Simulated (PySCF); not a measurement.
## Run report: C₅H₁₁N, excited-state calculation

- system: C₅H₁₁N (2-methylpyrrolidine)
- method: TDDFT PBE0/def2-SVPD, vertical, gas phase, core orbitals frozen in the response (PySCF 2.14.0)

The geometry comes from this level: GFN2-xTB.

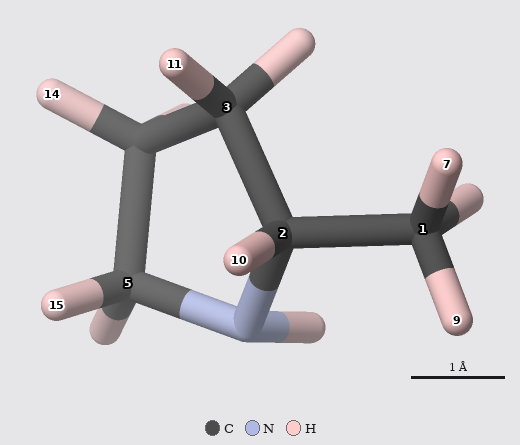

**Figure 1.** The structure as given in the input (stick view, seen at a tilt; atoms are numbered from 1 in the order of the input). Bond lengths as drawn: C–C 1.52 to 1.56 Å, C–H 1.09 to 1.10 Å, C–N 1.45 to 1.46 Å and H–N 1.02 Å.

Summary:

| quantity | value |
| --- | --- |
| outcome | converged |
| total energy | −251.434042 hartree |
| HOMO | −6.54 eV |
| LUMO | 0.74 eV |
| dipole moment | 1.20 D |
| mean polarisability | 66.58 a.u. |
| lowest singlet excitation | 6.07 eV |
| hardware | 1 CPU thread, shared host |
| wall time | 27 s |
| peak memory | 0.86 GiB |

Input:
```
{"job": {"kind": "uv", "xc": "PBE0", "basis": "def2-SVPD", "nstates": 6, "ntriplets": 2}, "charge": 0, "multiplicity": 1}
C      2.058657     0.173792    -0.296263
C      0.740420    -0.115953     0.403391
C     -0.267992     1.066629     0.329801
C     -1.590751     0.426429    -0.112758
C     -1.339355    -1.074104     0.111202
N      0.070747    -1.282468    -0.166371
H      2.572872     0.996685     0.194140
H      1.887044     0.443457    -1.337500
H      2.696837    -0.705835    -0.266177
H      0.938470    -0.353622     1.456443
H     -0.365837     1.545524     1.303018
H      0.069608     1.818049    -0.383570
H     -1.773617     0.614760    -1.172318
H     -2.446275     0.790566     0.451869
H     -1.513530    -1.329010     1.161059
H     -1.960169    -1.716048    -0.512586
H      0.215873    -1.286820    -1.173290
```

The first line tells a small driver script what to run in PySCF; the rest is the geometry in Å.

Command:
```bash
OMP_NUM_THREADS=1 python <driver script> task.json out
```

Log:
```
coarse grid: 13312 points
cycle   1  E = -251.3567252398  dE =  5.650e-01  |g| = 3.870e-01  |ddm| = 6.168e+00
cycle   2  E = -251.3493630100  dE =  7.362e-03  |g| = 4.417e-01  |ddm| = 2.991e+00
cycle   3  E = -251.3984010883  dE = -4.904e-02  |g| = 5.490e-02  |ddm| = 1.624e+00
cycle   4  E = -251.3989408508  dE = -5.398e-04  |g| = 2.262e-02  |ddm| = 1.798e-01
cycle   5  E = -251.3990511214  dE = -1.103e-04  |g| = 5.970e-03  |ddm| = 7.362e-02
cycle   6  E = -251.3990587815  dE = -7.660e-06  |g| = 1.369e-03  |ddm| = 2.985e-02
final grid: 126128 points
cycle   7  E = -251.4340217696  dE = -4.948e-05  |g| = 8.826e-03  |ddm| = 1.677e-01
cycle   8  E = -251.4340121907  dE =  9.579e-06  |g| = 1.081e-02  |ddm| = 4.008e-02
cycle   9  E = -251.4340423727  dE = -3.018e-05  |g| = 6.110e-04  |ddm| = 2.084e-02
cycle  10  E = -251.4340424491  dE = -7.641e-08  |g| = 2.278e-04  |ddm| = 1.965e-03
cycle  11  E = -251.4340424604  dE = -1.136e-08  |g| = 6.022e-05  |ddm| = 6.371e-04
cycle  12  E = -251.4340424611  dE = -6.935e-10  |g| = 2.277e-05  |ddm| = 3.848e-04
```

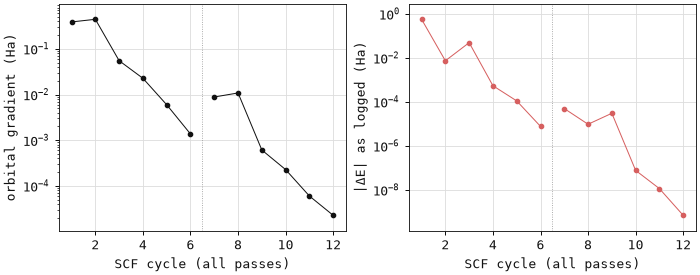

**Figure 2.** Convergence of the self-consistent field: orbital gradient and size of the energy change against the SCF cycle. The dotted line marks the change from a coarse to the final integration grid. The first 6 cycles use a coarse grid, the final grid takes over at cycle 7, and the field converges after 12 cycles in all.

```
converged SCF energy = -251.4340424611

Static polarisability (au): isotropic 66.582, principal 59.792 66.064 73.891

Singlet excitations
state   eV       nm        f      main configurations
  1   6.0679    204.3   0.01867   H->L 0.94
  2   6.7147    184.6   0.02995   H->L+2 0.73, H->L+1 0.24
  3   6.8168    181.9   0.01031   H->L+1 0.73, H->L+2 0.25
  4   7.2577    170.8   0.02139   H->L+3 0.92
  5   7.7914    159.1   0.00268   H->L+4 0.77, H->L+5 0.17
  6   7.8998    156.9   0.00266   H->L+5 0.81, H->L+4 0.17

Triplet excitations (Tamm-Dancoff, eV): 5.8792 6.5581
```

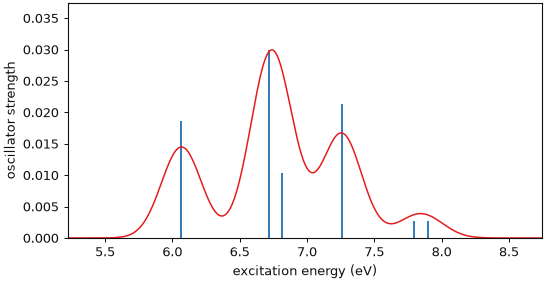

**Figure 3.** Computed excitations as sticks (degenerate states added up, dark ones marked on the axis), with a Gaussian envelope of 0.35 eV full width at half maximum, scaled to the tallest. Of the 6 states the lowest lies at 6.07 eV (f = 0.019); the strongest line is at 6.71 eV, or 185 nm (f = 0.030).

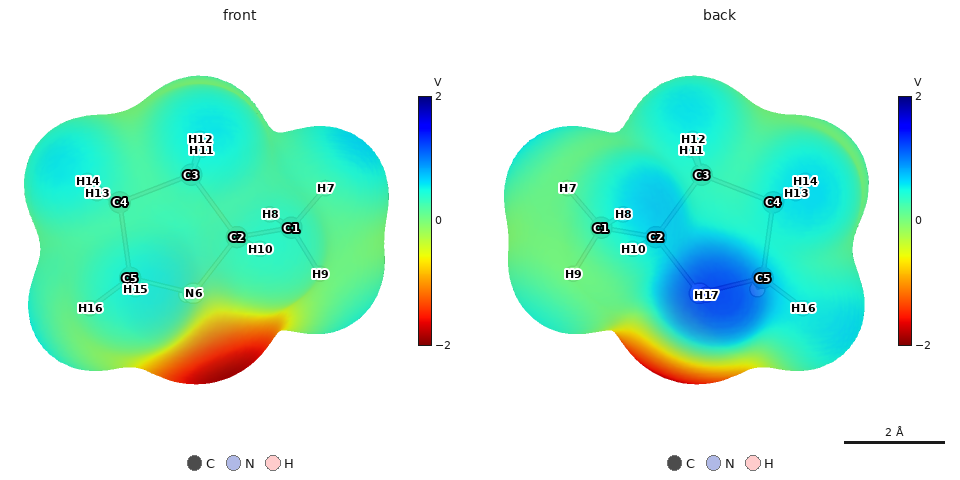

**Figure 4.** The molecular electrostatic potential painted on the density surface at 0.002 e/bohr³, seen at a tilt and from behind; red is negative and blue positive. Its dipole moment is 1.20 D.

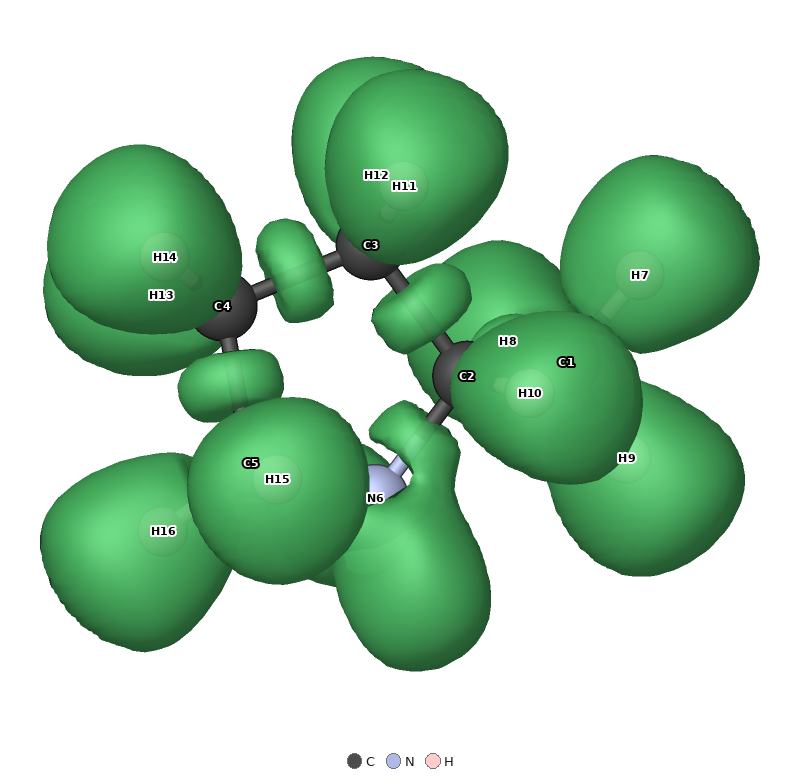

**Figure 5.** Isosurface of the ELF at 0.75 (green), seen at a tilt. Only the valence region is drawn (cores and ρ < 0.01 e/Å³ removed). Along the contacts the grid gives the following. C–C (1.52 Å): the ELF peaks at about 0.95 between the atoms (a covalent bond).

Hardware used: one thread of Intel Xeon Platinum 8488C. The machine was shared with other jobs.
